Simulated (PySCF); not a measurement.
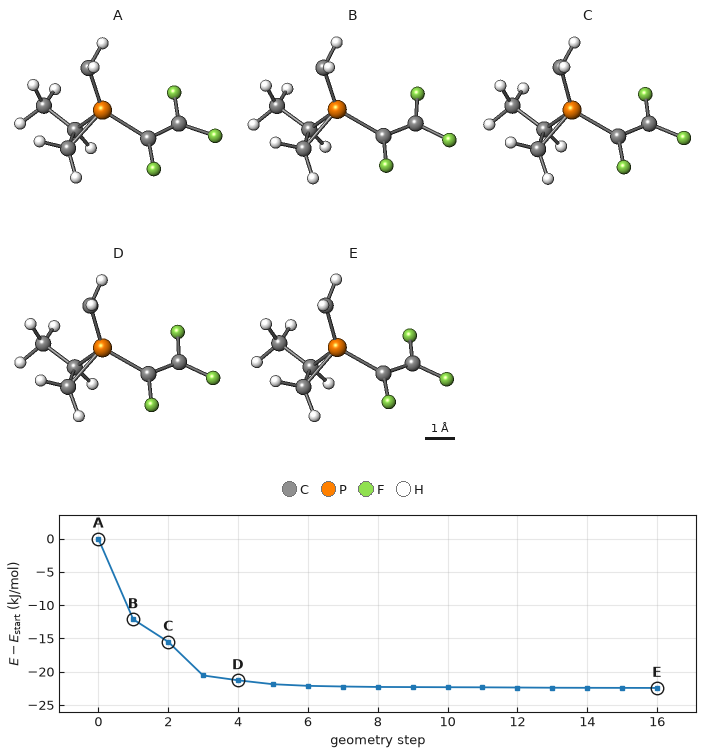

Frames of a relaxation of C₆H₈F₃P, marked on the history of the run. A ball-and-stick model, seen at a tilt.

The start comes from GFN2-xTB. Its atoms were then displaced at random by about 0.01 Å.

Method: PBE0-D3(BJ)/def2-SVP geometry optimisation, gas phase (PySCF 2.14.0, density-fitted response routines). 

Describe the path.

Answer. The atom that moves furthest after the best rigid fit is an F atom (0.27 Å). Largest moves by element: F 0.27 Å, H 0.21 Å, C 0.13 Å, P 0.06 Å. Some distances before and after: C–H 1.060 → 1.094 Å, C–P 1.871 → 1.838 Å, C–P 1.801 → 1.832 Å, C–F 1.335 → 1.310 Å. Bond angles that change, for instance: H–C–H 109.9° → 117.7°, C–P–C 135.5° → 130.6°, P–C–H 111.9° → 116.7°. The energy falls by 22.4 kJ/mol in 16 geometry steps. From step 0 to 1: an F atom moves most (0.30 Å), energy −12.1 kJ/mol. From step 1 to 2: an F atom moves most (0.25 Å), energy −3.37 kJ/mol. From step 2 to 4: an F atom moves most (0.11 Å), energy −5.79 kJ/mol. From step 4 to 16: an F atom moves most (0.23 Å), energy −1.15 kJ/mol.

Cost: the PBE0-D3(BJ)/def2-SVP geometry optimisation behind this (18 atoms in its input) took 8.5 min of wall time on one thread of Arm Neoverse N1, with a peak memory of 0.87 GiB. The host was shared with other jobs.
